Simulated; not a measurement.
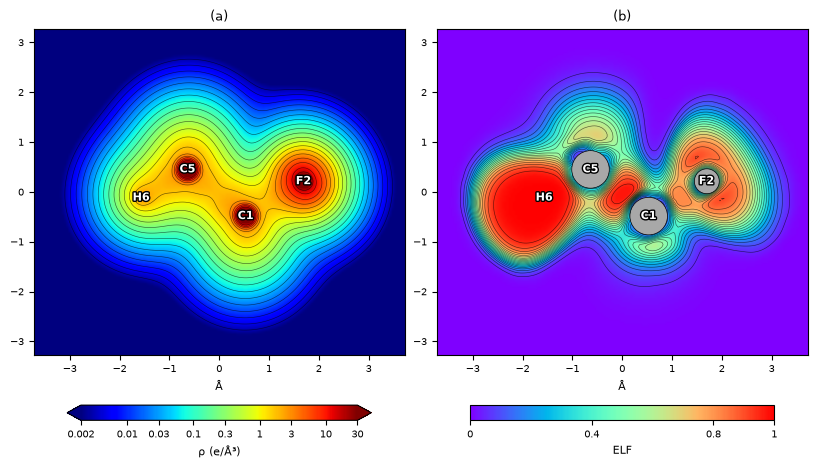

Figure 1: C2H4F2. (a) electron density; (b) electron localisation function on the plane of atoms F2, C1 and C5. Grey discs cover the atomic cores in the ELF map.

The product side of a reaction path; geometry: PBE0-D4/def2-TZVP.

Computed with RKS PBE0-D4/def2-TZVPP.

```json
{"atom": "C", "x (Å)": "-0.1277", "y (Å)": "-0.6953", "z (Å)": "0.0997"}
{"atom": "F", "x (Å)": "-1.3518", "y (Å)": "-0.8339", "z (Å)": "0.6772"}
{"atom": "F", "x (Å)": "-0.1896", "y (Å)": "-1.3045", "z (Å)": "-1.1152"}
{"atom": "H", "x (Å)": "0.5892", "y (Å)": "-1.2534", "z (Å)": "0.7111"}
{"atom": "C", "x (Å)": "0.2085", "y (Å)": "0.7546", "z (Å)": "-0.0629"}
{"atom": "H", "x (Å)": "1.1825", "y (Å)": "0.8573", "z (Å)": "-0.5425"}
{"atom": "H", "x (Å)": "0.2394", "y (Å)": "1.2394", "z (Å)": "0.9135"}
{"atom": "H", "x (Å)": "-0.5505", "y (Å)": "1.2360", "z (Å)": "-0.6809"}
```

Read the bonding off the picture.

Answer. The section cuts through C, F and H sites. C–F (1.36 Å): the density is about 2.2 e/Å³ at the midpoint, with its minimum of 1.8 e/Å³ about 0.5 Å from C; the ELF peaks at about 0.80 between the atoms, as expected for a polar covalent bond. C–C (1.50 Å): ρ at the midpoint is about 1.8 e/Å³; the ELF peaks at about 1 between the atoms: a covalent bond. C–H (1.09 Å): the density is about 2 e/Å³ at the midpoint; the ELF climbs to about 1 towards the hydrogen, as it does in any bond to H (a covalent bond by its length). The ELF also peaks beside F2, away from the bonds: lone-pair regions.

Cost: the PBE0-D4/def2-TZVPP run behind this (8 atoms in its input) took 2.5 s (wall time) on 2 threads (processor not recorded). Launch command: `dft run in.yaml --threads 2 --pin off --events-out ev --progress --plain --max-ram 4352MiB`. The program was a development build.
